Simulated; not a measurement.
# Zr2CF2: the cost of one run

Program: an electronic-structure code. Level of theory: DFT PBE+D3(BJ), scalar-relativistic, plane waves, PAW. These are calculated values, not measurements.

### Step 1. The starting structure

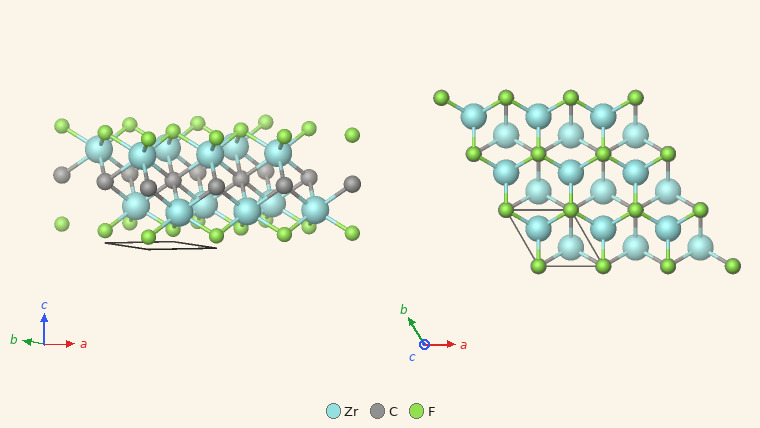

The starting structure, seen from the side (left, normal up) and from above (right) (zirconium light teal, carbon grey, fluorine green; 3×3 surface cells (two deep in side views), with atoms on the cell's edges repeated; the outline under the slab is one cell, and the vacuum is left out).

Structure file:

```xyz
5
Lattice="3.3157 0.0000 0.0000 -1.6579 2.8715 0.0000 0.0000 0.0000 34.0000" Properties=species:S:1:pos:R:3 pbc="T T T"
Zr    0.0000    1.9143   18.3370
Zr    1.6579    0.9572   15.6630
C     0.0000    0.0000   17.0000
F     0.0000    0.0000   19.3800
F     0.0000    0.0000   14.6200
```

### Step 2. Quick check of gap and forces

The sheet is isolated along c: the input cuts the Coulomb interaction between periodic copies.

File input.yaml:

```yaml
crystal:
  lattice:
    - [3.3157, 0.0, 0.0]
    - [-1.65785, 2.8714804313, 0.0]
    - [0.0, 0.0, 34.0]
  atoms:
    - { symbol: Zr, position: [0.3333333333, 0.6666666667, 0.5393239016] }
    - { symbol: Zr, position: [0.6666666667, 0.3333333333, 0.4606760984] }
    - { symbol: C, position: [0.0, 0.0, 0.5] }
    - { symbol: F, position: [0.0, 0.0, 0.5699993688] }
    - { symbol: F, position: [0.0, 0.0, 0.4300006312] }
  periodic: [true, true, false]
basis:
  ecutwfc: 420
kpoints:
  mp_grid: { grid: [6, 6, 1] }
hamiltonian:
  xc: pbe
  dispersion: d3bj
scf:
  occupations: { method: gaussian, width: 0.1 }
output:
  forces: true
  stress: true
  eigenvalues: true
```

What time and memory should one allow on 1 thread of an x86-64 CPU, shared host?

About 5.6 s, with a peak of 0.53 GiB.
